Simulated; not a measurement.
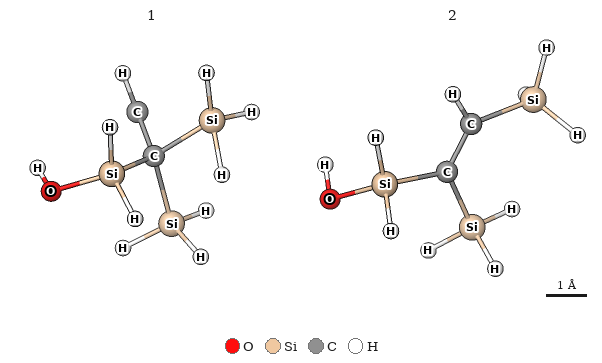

Two geometries of C2H10OSi3, drawn at one scale. One is the start of a relaxation, the other its converged end. The picture is a ball-and-stick view, seen at a tilt.

Computed with RKS revPBE/STO-3G. Set-up: no spin polarisation; force threshold 0.02 eV/Å; at most 50 steps.

Which of the two is the end point?

Answer. Structure 2 is the relaxed one. The run was meant to prepare an end point of a later path (hydrogen shift) calculation, from a guessed geometry; whether the relaxed structure still is that end point isn't judged here. The energy falls by 141.1 kcal/mol in 23 accepted moves (25 points after the start). Largest force component: 6.4 eV/Å at the start, 0.016 eV/Å at the end. The line search rejected the trial steps at points 21, 22 of the run, counted from 0. The forces were under the threshold at step 23 (counted from 0), but the run went on from there. The largest move after the best rigid fit is that of an H atom, 1.88 Å. By element the largest moves are H 1.88 Å, C 1.66 Å, Si 1.01 Å, O 0.80 Å. Near-neighbour distances that change, for instance: Si–Si 3.069 → 4.668 Å, C–Si 1.774 → 2.944 Å, Si–Si 3.113 → 3.600 Å, C–Si 2.279 → 1.888 Å. New bonds form: C–Si (2.28 → 1.89 Å). Bonds break: C–Si (1.77 → 2.94 Å). Among the angles between lasting bonds that change: H–Si–H 130.8° → 108.6°, Si–C–Si 107.1° → 117.7°, Si–O–H 111.3° → 102.3°. Among other motions, groups turn about O–Si by about 20°. The run took 2 min on 1 thread of Arm Neoverse V1, with other jobs on the host, peak memory 0.14 GiB.

Limits of the set-up: STO-3G is a minimal basis, so the numbers are rough.
